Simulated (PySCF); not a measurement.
**C$_{2}$H$_{6}$Be (charge +1, doublet): density, localisation and related maps**

Input

```
{"job": {"kind": "sp", "xc": "PBE0", "basis": "ma-def2-SVP", "d3": "d3bj", "grid": 2}, "charge": 1, "multiplicity": 2}
Be     0.005070     0.001741    -0.010487
C      0.045188     0.544723     1.660305
H     -0.417907     1.554103     1.617444
H      1.129916     0.538047     1.902286
H     -0.557339    -0.223659     2.191159
C     -0.033862    -0.539544    -1.681896
H     -1.121397    -0.610589    -1.899770
H      0.501453    -1.513055    -1.652860
H      0.499733     0.271365    -2.223131
```

Run with:

```sh
OMP_NUM_THREADS=1 python redox_run.py task.json out
```

Geometry: PBE-D3(BJ)/def2-SVP.

All numbers below come from DFT single point, gas phase, functional PBE0 (PySCF 2.14.0, density-fitted response routines).

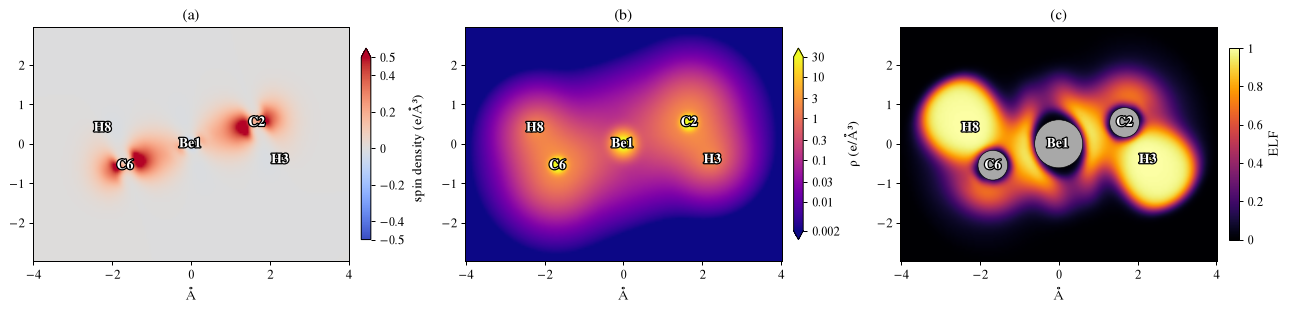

Figure 1. (a) spin density; (b) total electron density; (c) electron localisation function on the plane of atoms Be1, C6 and H8. Grey discs cover the atomic cores in the ELF map.

> What does the map show?

Atoms in the plane: Be, C and H.
C–Be (1.76 Å): ρ at the midpoint is about 0.69 e/Å³; the ELF peaks at about 0.95 between the atoms; a shared but strongly polarised pair.
C–H (1.11 Å): ρ is about 1.9 e/Å³ halfway; the ELF climbs to about 1 towards the hydrogen, as it does in any bond to H (an ordinary covalent bond to hydrogen).
The unpaired spin (1 electron) lies mostly on C2 (about 0.4), C6 (about 0.4) and Be1 (about 0.1), in electrons by Hirshfeld's partition.

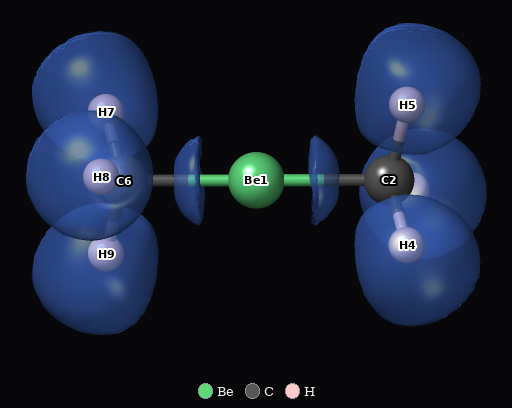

Figure 2. Isosurface of the electron localisation function at 0.85 (blue), seen across its widest extent. Core shells and regions of very low density are left out.

> Identify the bonds, lone pairs and shells in this picture.

The ELF exceeds this value in two regions between bonded Be–C atoms (shared pairs) and six regions around hydrogen nuclei.

Timing: the PySCF run behind this (9 atoms in its input, one SCF iteration) took 5.8 s (wall time) on one thread of Intel Xeon Platinum 8488C, with a peak memory of 0.4 GiB. The host was shared, so the time is rough.
